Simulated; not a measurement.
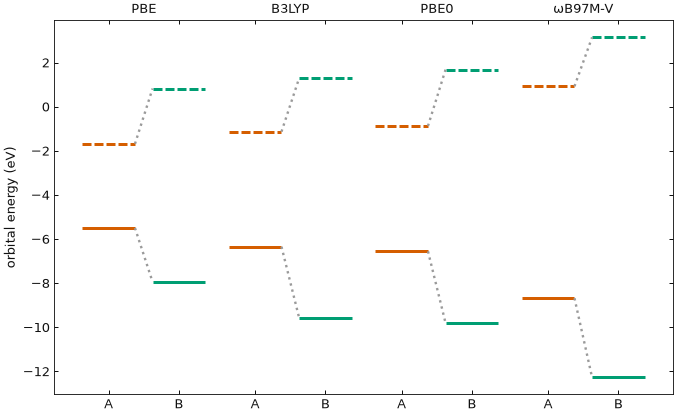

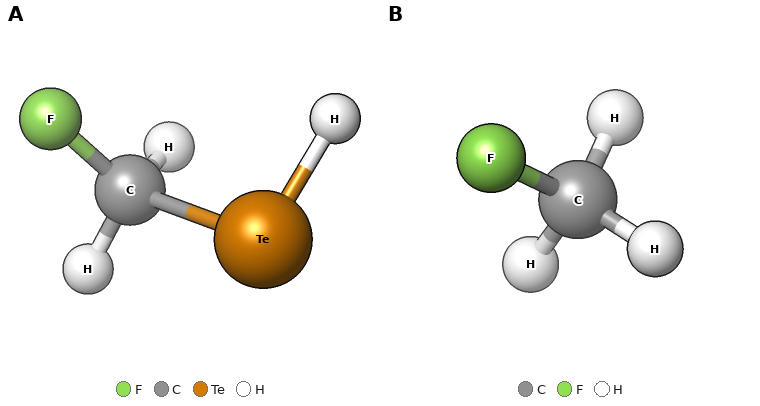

One change: A, CH₃FTe (SMILES FC[TeH]), becomes B, CH₃F (SMILES CF). TeH on C is replaced by H. HOMO (solid) and LUMO (dashed) computed in def2-TZVPP at PBE0-D4/def2-TZVP geometries, both minima by their frequencies, gas phase. Empty levels above zero depend strongly on the basis.

> What does the change do to HOMO and LUMO?

PBE: the HOMO falls by 2.44 eV, the LUMO rises by 2.51 eV, and the separation goes from 3.82 to 8.77 eV. B3LYP: the HOMO falls by 3.22 eV, the LUMO rises by 2.42 eV, and the separation goes from 5.21 to 10.85 eV. PBE0: the HOMO falls by 3.25 eV, the LUMO rises by 2.56 eV, and the separation goes from 5.68 to 11.49 eV. ωB97M-V: the HOMO falls by 3.59 eV, the LUMO rises by 2.22 eV, and the separation goes from 9.61 to 15.42 eV.

> Do the functionals agree on the effect?

They agree on the direction for both levels; the HOMO shift lies between −3.59 and −2.44 eV and the LUMO shift between 2.22 and 2.56 eV, while the separations themselves differ by up to 6.6 eV between functionals.

Known limits of this run: core potentials past krypton; spin-orbit coupling is left out, and with Te it can shift these values.
